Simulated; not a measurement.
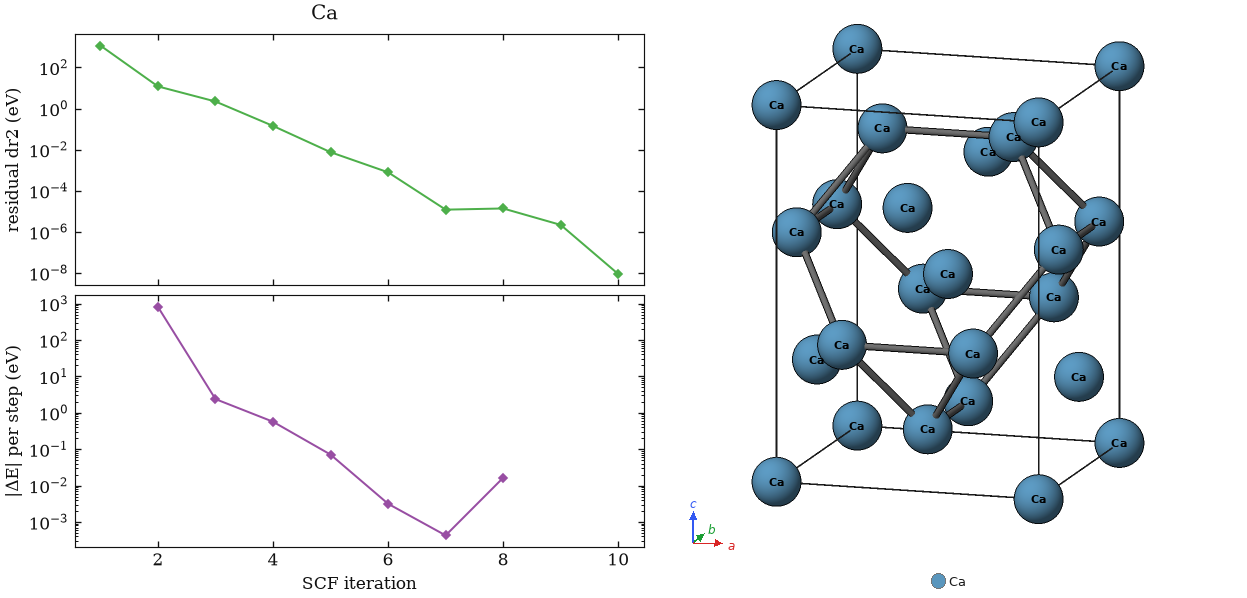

Beside the plot: the structure in its conventional cell.

The plot shows the SCF iterations of a calculation: density residual dr2, step-to-step change of the Harris–Foulkes energy. Energy differences below 3 × 10⁻⁶ eV aren't drawn. The starting density is a sum of atomic densities corrected by a trained network.

Ca (6 atoms in the cell), run with an electronic-structure code.

```
crystal:
  lattice:
    - [-3.7269562343, 3.7269562343, 5.2418405738]
    - [3.7269562343, -3.7269562343, 5.2418405738]
    - [3.7269562343, 3.7269562343, -5.2418405738]
  atoms:
    - { symbol: Ca, position: [0.0, 0.0, 0.0] }
    - { symbol: Ca, position: [0.75, 0.25, 0.5] }
    - { symbol: Ca, position: [0.375, 0.625, 0.75] }
    - { symbol: Ca, position: [0.375, 0.125, 0.75] }
    - { symbol: Ca, position: [0.375, 0.625, 0.25] }
    - { symbol: Ca, position: [0.875, 0.625, 0.25] }
basis:
  ecutwfc: 30
kpoints:
  mp_grid: { grid: [8, 8, 8] }
hamiltonian:
  xc: pbe
scf:
  occupations: { method: gaussian, width: 0.1 }
  max_iter: 60
output:
  forces: true
  eigenvalues: true
  stress: true
```

Command:
```bash
dft run input.yaml --threads 1 --pin off --max-ram 2560MiB --backend cpu --events-out ev --progress --plain --runs-dir out
```

Q: How did this run end?

A: The run converged; it took 10 iterations. The residual falls almost steadily, with no more than small rises or pauses.

Q: Read the residual at the first and at the last step drawn.

A: It starts near 10³ and ends near 9 × 10⁻⁹ eV.

Q: Is anything amiss with this input?

A: The input holds a fault (a cutoff far too low). The SCF closed all the same, which doesn't make the results meaningful for the real system.

Timing: the run behind this (6 atoms in its input) needed 2.1 s of wall time on one thread of Arm Neoverse V1, with a peak memory of 0.25 GiB. The host was shared, and the program was a development build.
